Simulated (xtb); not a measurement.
# SnH2OF (SMILES [OH][SnH][F]) at GFN1-xTB

What is the vertical electron affinity of SnH2OF at GFN1-xTB? 

The calculation is run with xtb 6.7.1.

12 further runs of the same task are left out: 12 set aside as unsound or not needed.

### Step 1. The structure to begin with

The species is SnH2OF (5 atoms), meant as a doublet with charge 0. SMILES: `[OH][SnH][F]`. Geometry: relaxed at PBE0-D4/def2-TZVP. This is one conformer, not always the lowest.

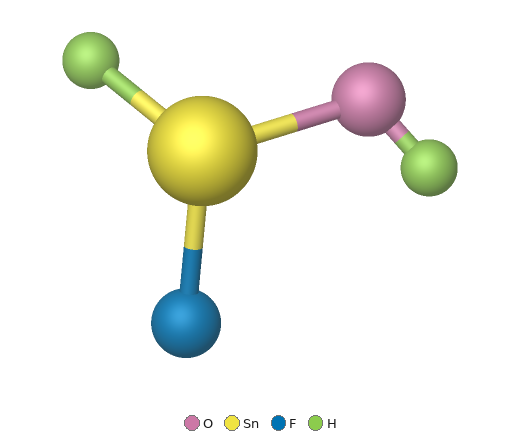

Viewed from a chosen angle; oxygen pink, tin yellow, fluorine blue, hydrogen green.

### Step 2. Energy and gradient at GFN1-xTB

Input file struc.xyz:

```xyz
5

O     -0.68410    -1.18060     0.02080
Sn     0.29540     0.40360     0.63610
F     -0.05050     1.68240    -0.77310
H     -1.49520    -0.96900    -0.45090
H      1.98420    -0.01010     0.52550
```

Started as:

```console
$ xtb --grad --json --gfn1 -u 1 --parallel 1 -- struc.xyz | tee struc.out
```

The program printed:

```text
* xtb version 6.7.1
[...]
[WARNING] Please study the warnings concerning your input carefully
-1- prog_main_parseArguments: The use of '--gfn1' is discouraged, please use '--gfn 1' next time
########################################################################
[...]
          :  # basis functions                  22          :
[...]
          :  # electrons                        19          :
[...]
          :  Hamiltonian                  GFN1-xTB          :
[...]
          :  net charge                          0          :
          :  unpaired electrons                  1          :
[...]
   *** convergence criteria satisfied after 10 iterations ***
[...]
         ::                     SUMMARY                     ::
         :::::::::::::::::::::::::::::::::::::::::::::::::::::
         :: total energy             -13.388816226706 Eh    ::
         :: gradient norm              0.038670361218 Eh/a0 ::
         :: HOMO-LUMO gap              6.046233037529 eV    ::
         ::.................................................::
         :: SCC energy               -13.413216718996 Eh    ::
         :: -> electrostatic           0.071478338266 Eh    ::
         :: repulsion energy           0.025305706233 Eh    ::
         :: dispersion energy         -0.000905213943 Eh    ::
         :: halogen bond corr.         0.000000000000 Eh    ::
         :: add. restraining           0.000000000000 Eh    ::
         :: total charge               0.000000000000 e     ::
         :::::::::::::::::::::::::::::::::::::::::::::::::::::
[...]
        10        1.0000           -0.4124388             -11.2230 (HOMO)
        11                         -0.1902438              -5.1768 (LUMO)
[...]
     #   Z sym  total        # sym  WBO       # sym  WBO       # sym  WBO
 ---------------------------------------------------------------------------
     1   8 O    2.078 --     2 Sn   0.990     4 H    0.875     5 H    0.135
     2  50 Sn   2.505 --     1 O    0.990     3 F    0.885     5 H    0.623
     3   9 F    1.096 --     2 Sn   0.885     5 H    0.130
     4   1 H    0.888 --     1 O    0.875
     5   1 H    0.891 --     2 Sn   0.623     1 O    0.135     3 F    0.130
 ---------------------------------------------------------------------------
[...]
          | TOTAL ENERGY              -13.388816226706 Eh   |
          | GRADIENT NORM               0.038670361218 Eh/α |
          | HOMO-LUMO GAP               6.046233037529 eV   |
           -------------------------------------------------
[...]
```

Standard error:

```text
normal termination of xtb
```

It took 0.08 s on 1 thread of AMD EPYC 7R13 (Zen 3), shared host.

### Step 3. The singlet anion

Input file start.xyz:

```xyz
5
start
O     -0.684100    -1.180600     0.020800
Sn     0.295400     0.403600     0.636100
F     -0.050500     1.682400    -0.773100
H     -1.495200    -0.969000    -0.450900
H      1.984200    -0.010100     0.525500
```

Started as:

```console
$ xtb start.xyz --gfn 1 --chrg -1 --grad --parallel 1 > out.txt
```

The program printed:

```text
* xtb version 6.7.1
[...]
          :  # basis functions                  22          :
[...]
          :  # electrons                        20          :
[...]
          :  Hamiltonian                  GFN1-xTB          :
[...]
          :  net charge                         -1          :
          :  unpaired electrons                  0          :
[...]
   *** convergence criteria satisfied after 9 iterations ***
[...]
         ::                     SUMMARY                     ::
         :::::::::::::::::::::::::::::::::::::::::::::::::::::
         :: total energy             -13.669570115299 Eh    ::
         :: gradient norm              0.130958606568 Eh/a0 ::
         :: HOMO-LUMO gap              5.908553036025 eV    ::
         ::.................................................::
         :: SCC energy               -13.693970607590 Eh    ::
         :: -> electrostatic           0.224787206155 Eh    ::
         :: repulsion energy           0.025305706233 Eh    ::
         :: dispersion energy         -0.000905213943 Eh    ::
         :: halogen bond corr.         0.000000000000 Eh    ::
         :: add. restraining           0.000000000000 Eh    ::
         :: total charge              -1.000000000000 e     ::
         :::::::::::::::::::::::::::::::::::::::::::::::::::::
[...]
        10        2.0000           -0.1488202              -4.0496 (HOMO)
        11                          0.0683151               1.8589 (LUMO)
[...]
     #   Z sym  total        # sym  WBO       # sym  WBO       # sym  WBO
 ---------------------------------------------------------------------------
     1   8 O    1.908 --     2 Sn   0.940     4 H    0.931
     2  50 Sn   2.723 --     1 O    0.940     5 H    0.931     3 F    0.842
     3   9 F    0.883 --     2 Sn   0.842
     4   1 H    0.954 --     1 O    0.931
     5   1 H    0.970 --     2 Sn   0.931
 ---------------------------------------------------------------------------
[...]
          | TOTAL ENERGY              -13.669570115299 Eh   |
          | GRADIENT NORM               0.130958606568 Eh/α |
          | HOMO-LUMO GAP               5.908553036025 eV   |
           -------------------------------------------------
[...]
```

Standard error:

```text
normal termination of xtb
```

It took 0.075 s on 1 thread of AMD EPYC 7R13 (Zen 3), shared host.

### Step 4. What came out

At GFN1-xTB:

| quantity | value |
| --- | --- |
| doublet SnH2OF: total energy | -13.38882 Eh |
| doublet SnH2OF: dipole moment | 2.87 D |
| doublet SnH2OF: HOMO energy (partly filled) | -11.22 eV |
| doublet SnH2OF: LUMO energy | -5.18 eV |
| doublet SnH2OF: dispersion energy | -2.38 kJ/mol |
| doublet SnH2OF: largest force on an atom | 1.387 eV/Å |
| singlet anion: total energy | -13.66957 Eh |
| singlet anion: HOMO energy | -4.05 eV |
| singlet anion: LUMO energy | 1.86 eV |
| singlet anion: HOMO–LUMO gap | 5.91 eV |
| singlet anion: dispersion energy | -2.38 kJ/mol |
| singlet anion: largest force on an atom | 4.814 eV/Å |
| vertical electron affinity (to the singlet anion) | 7.640 eV |

At fixed nuclei the extra electron is bound by 7.64 eV (737 kJ/mol). The largest force (doublet SnH2OF) is 1.39 eV/Å: the shape isn't a stationary point for this species at this level. A minimal valence basis can't be trusted even for the sign of an electron affinity. No empirical shift is applied, and without it xTB methods put this difference several eV too high. Mulliken charges (doublet SnH2OF) run from -0.58 on O1 to +0.51 on Sn2. Mulliken charges (singlet anion) run from -0.69 on O1 to +0.26 on H4.
